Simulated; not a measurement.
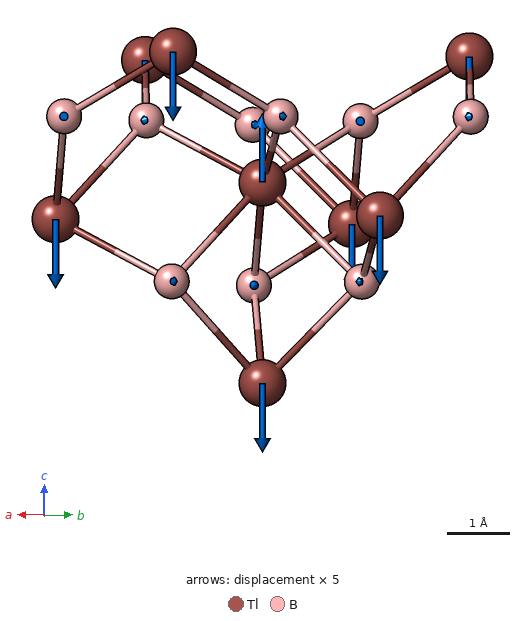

This is a relaxation of a crystal of Tl$_{2}$B$_{3}$ (built on the corundum_167 type) (coarse preliminary run). The starting structure is drawn; blue arrows show the displacements (the part carried along by the change of the cell is left out), 5 times their true length.

Style: ball-and-stick. Shown: the atoms within 4.2 Å of the atom that moves most (axes of the conventional cell (3 times the calculation's cell)), from a free direction. Lengths and directions refer to the drawn axes.

Case: corundum type (R-3c, No. 167).

Theory: DFT PBE, scalar-relativistic, plane waves, PAW.

Input file:
```yaml
crystal:
  lattice:
    - [2.9263645318, 1.6895373501, 5.3264229017]
    - [-2.9263645318, 1.6895373501, 5.3264229017]
    - [0.0, -3.3790747004, 5.3264229017]
  atoms:
    - { symbol: Tl, position: [0.85218, 0.85218, 0.85218] }
    - { symbol: Tl, position: [0.64782, 0.64782, 0.64782] }
    - { symbol: Tl, position: [0.14782, 0.14782, 0.14782] }
    - { symbol: Tl, position: [0.35218, 0.35218, 0.35218] }
    - { symbol: B, position: [0.05625, 0.44375, 0.75] }
    - { symbol: B, position: [0.75, 0.05625, 0.44375] }
    - { symbol: B, position: [0.44375, 0.75, 0.05625] }
    - { symbol: B, position: [0.94375, 0.55625, 0.25] }
    - { symbol: B, position: [0.25, 0.94375, 0.55625] }
    - { symbol: B, position: [0.55625, 0.25, 0.94375] }
basis:
  ecutwfc: 420
kpoints:
  mp_grid: { grid: [6, 6, 6] }
hamiltonian:
  xc: pbe
scf:
  occupations: { method: gaussian, width: 0.1 }
  lower_state_search: "off"
output:
  forces: true
  stress: true
  eigenvalues: true
relax:
  adjacent_minimum: "off"
  f_tol: 0.04
  max_steps: 70
  cell: { stress_tol: 0.4 }
```

Command:
```bash
dft run input.yaml --threads 1 --pin off --max-ram 2560MiB --backend cpu --events-out ev --progress --plain --runs-dir out
```

Q: Atoms of which element are displaced furthest, and by how much?

A: Thallium: up to 0.23 Å, against 0.02 Å for boron.

Q: What did the optimiser do to the structure, and how much energy did it gain?

A: The largest moves relative to the cell, 0.23 Å, are those of Tl1, Tl2, Tl3 and Tl4. Tl1 goes along +c. By element the largest moves are Tl 0.23 Å, B 0.02 Å. Cell: a = b 5.853 → 6.511 Å (+11.2 %), c 15.979 → 13.770 Å (−13.8 %). Volume +6.6 %. Some distances before and after: Tl1–B5 2.425 → 2.560 Å, Tl1–B10 2.281 → 2.371 Å. Among the angles between lasting bonds that change: B5–Tl3–B6 101.2° → 112.6°, B5–Tl3–B8 86.4° → 76.1°, B5–Tl3–B10 90.8° → 81.8°. The space group stays R-3c (No. 167). The energy falls by 148 meV per atom in 8 accepted moves (10 points after the start). Largest force component: 0.59 eV/Å at the start, 0.0054 eV/Å at the end. Pressure: 11.73 GPa at the start and 0.10 GPa at the end. The line search rejected the trial step at point 7 of the run, counted from 0. At 1 point the geometry stayed and the basis and grid were re-selected for the new cell (energy shift of 3.5 meV per atom at most each time).

Time and hardware: the PBE cell relaxation behind this (10 atoms in its input) took 2.5 min on one thread of Arm Neoverse V1, with a peak memory of 0.51 GiB. The host was shared, and the program was a development build.
